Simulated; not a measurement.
A series of calculations on AlGeH3OCl3F

Part 1: Relaxation

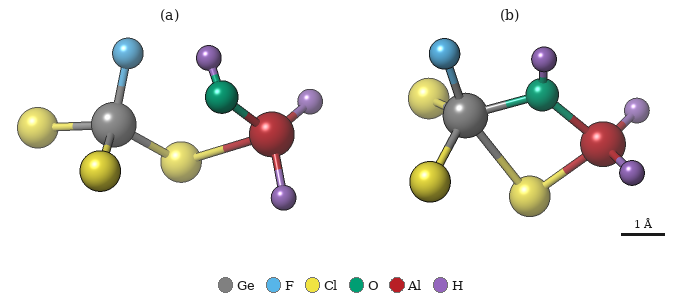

The structure of AlGeH3OCl3F before (left) and after (right) a relaxation, at one scale.

A ball-and-stick model, seen from a free direction.

The run was meant to prepare an end point of a later path (reaction) calculation, from a guessed geometry; whether the relaxed structure still is that end point isn't judged here.

The calculation used RKS PBE/def2-SVP. (no spin polarisation; force threshold 0.03 eV/Å; at most 50 steps)

> What changed between the two?

The energy falls by 16.4 kcal/mol in 18 geometry steps. The largest force component goes from 0.91 to 0.025 eV/Å. The atom that moves furthest after the best rigid fit is a Cl atom (1.41 Å). By element the largest moves are Cl 1.41 Å, F 1.18 Å, O 0.89 Å, H 0.69 Å, Al 0.53 Å, Ge 0.52 Å. Some distances before and after: Ge–O 2.964 → 1.879 Å, Al–Cl 2.802 → 2.255 Å, Cl–Ge 2.192 → 2.682 Å, Al–O 1.744 → 1.935 Å. New bonds form, among them: Ge–O (2.96 → 1.88 Å). Among the angles between lasting bonds that change: F–Ge–Cl 109.0° → 162.0°, Cl–Ge–Cl 113.0° → 87.7°, Cl–Ge–Cl 105.0° → 87.8°. Among other motions, torsion angles change about Cl–Ge by about 50°. The run took 51 s on 4 threads of Arm Neoverse V1, on a shared host, peak memory 0.25 GiB.

Part 2: Relaxation

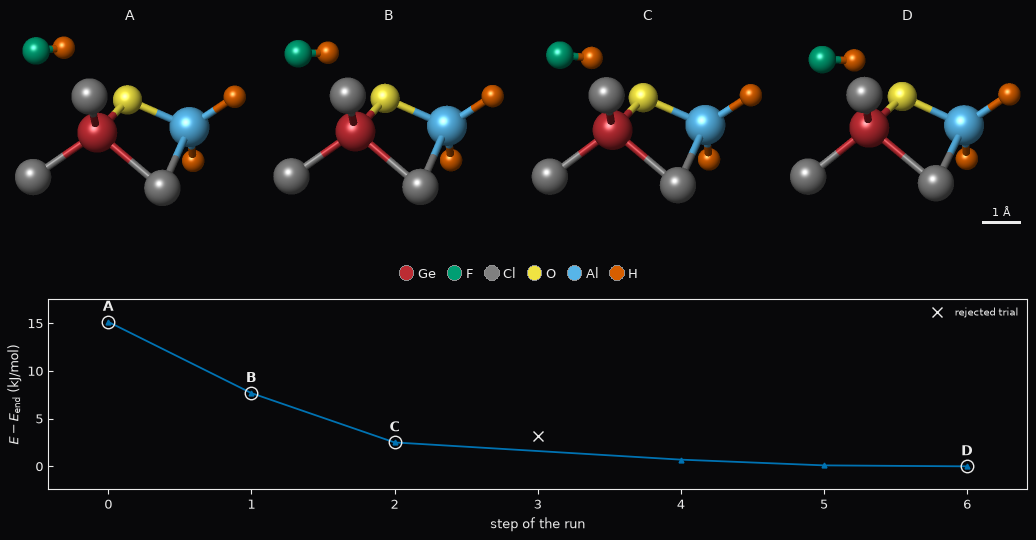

Frames of a relaxation of AlGeH₃OCl₃F, marked on the history of the run. The picture is a ball-and-stick view, seen from a free direction.

The run was meant to prepare an end point of a later path (reaction) calculation, from a guessed geometry; whether the relaxed structure still is that end point isn't judged here.

Level of theory: RKS PBE/def2-SVP. Set-up: no spin polarisation; force threshold 0.03 eV/Å; at most 50 steps.

Question: Describe the path.

Answer: The largest move after the best rigid fit is that of an H atom, 0.50 Å. Largest moves by element: H 0.50 Å, F 0.34 Å, Ge 0.19 Å, Cl 0.16 Å, O 0.11 Å, Al 0.08 Å. Near-neighbour distances that change, for instance: Ge–H 2.855 → 2.285 Å, F–Ge 2.876 → 2.370 Å, Al–Cl 2.558 → 2.489 Å, F–H 0.933 → 0.980 Å. Bond angles that change, for instance: Cl–Ge–O 92.9° → 89.5°, Cl–Ge–Cl 105.9° → 102.6°, Cl–Ge–Cl 105.6° → 102.5°. After 5 accepted moves (6 points after the start) the energy has fallen by 15.2 kJ/mol. The largest force component goes from 0.49 to 0.029 eV/Å. The line search rejected the trial step at point 3 of the run, counted from 0. The run took 20 s on 4 threads of Arm Neoverse V1 (shared host), peak memory 0.25 GiB. From step 0 to 1: an H atom moves most (0.19 Å), energy −7.47 kJ/mol. From step 1 to 2: an H atom moves most (0.20 Å), energy −5.17 kJ/mol. From step 2 to 6: the F atom moves most (0.16 Å), energy −2.51 kJ/mol.

| step | E − E(0), kJ/mol | largest force component, eV/Å | note |
| --- | --- | --- | --- |
| 0 | 0.00 | 0.4851 |  |
| 1 | -7.47 | 0.2503 |  |
| 2 | -12.64 | 0.2425 |  |
| 3 | -12.01 | 0.6714 | rejected |
| 4 | -14.45 | 0.1107 |  |
| 5 | -15.05 | 0.1392 |  |
| 6 | -15.15 | 0.0290 |  |

Limits of the set-up: the start holds two separate molecules, 2.2 Å apart at their closest, whose relative position is a soft coordinate and is computed without a dispersion correction.

Part 3: Path

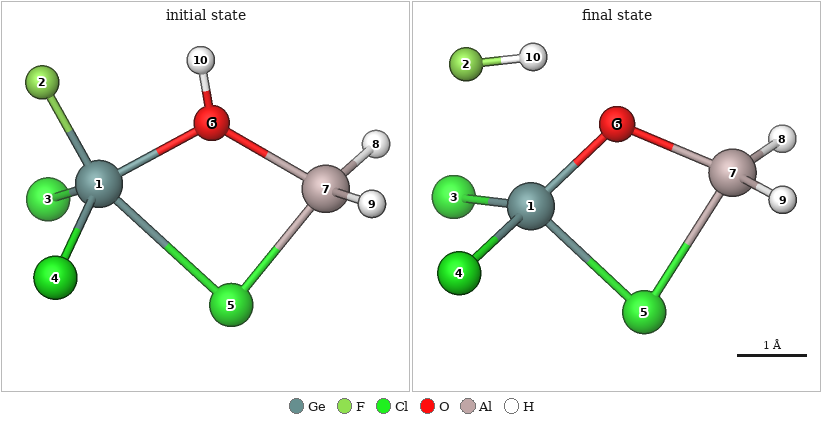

The two relaxed end points of a path for AlGeH$_{3}$OCl$_{3}$F. Style: ball-and-stick. Shown at a tilt.

Computed with RKS PBE/def2-SVP.

Set-up: 7 movable images; climbing image; force threshold 0.03 eV/Å; iteration limit 60.

Start:
```xyz
10

Ge   -0.1764    0.3149    0.2183
F     0.2300    0.8517    1.8501
Cl    1.4764   -0.9770   -0.2154
Cl   -0.3503    2.1922   -0.7991
Cl   -1.4614   -0.8037   -1.8530
O    -1.7412   -0.4611    0.9101
Al   -3.0013   -1.3124   -0.2867
H    -3.0223   -2.8674    0.0609
H    -4.2935   -0.3824   -0.3669
H    -1.7977   -0.2931    1.8746
```

End:
```xyz
10

Ge   -0.4446    0.1007   -0.1520
F    -0.1422    0.6752    2.1271
Cl    1.4337   -0.9204   -0.1049
Cl   -0.2951    2.1711   -0.6675
Cl   -1.4677   -0.8098   -2.0248
O    -1.7916   -0.4704    0.8431
Al   -3.0551   -1.3280   -0.1785
H    -3.0327   -2.9134   -0.0329
H    -4.3449   -0.4437   -0.4792
H    -0.9976    0.2004    2.0625
```

Predict the minimum-energy path and its barrier.

Answer. Forward barrier 16.5 kcal/mol, backward barrier 1.2 kcal/mol, with image 6 at the top; the reaction energy is +15.3 kcal/mol. Breaking: Ge1–F2 (1.77 → 2.08 at the top → 2.37 Å), O6–H10 (0.98 → 1.29 at the top → 1.60 Å). Forming: F2–H10 (2.33 → 1.12 at the top → 0.98 Å). The band converged in 32 iterations, with a climbing image at the top. At the top, the vibrational analysis gives one imaginary mode (411i cm⁻¹), as a transition state must have.

Energies of the converged images:

| image | path (Å) | E (kcal/mol) |
| --- | --- | --- |
| 0 | 0.00 | 0.0 |
| 1 | 0.18 | 0.4 |
| 2 | 0.36 | 2.1 |
| 3 | 0.53 | 5.2 |
| 4 | 0.71 | 9.7 |
| 5 | 0.89 | 14.6 |
| 6 | 1.07 | 16.5 |
| 7 | 1.26 | 15.8 |
| 8 | 1.45 | 15.3 |

The geometry at the top of the path:

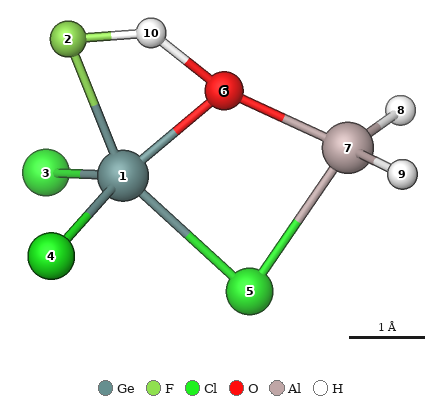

The run took 9.1 min on 4 threads of Arm Neoverse V1, on a shared host, peak memory 0.25 GiB.
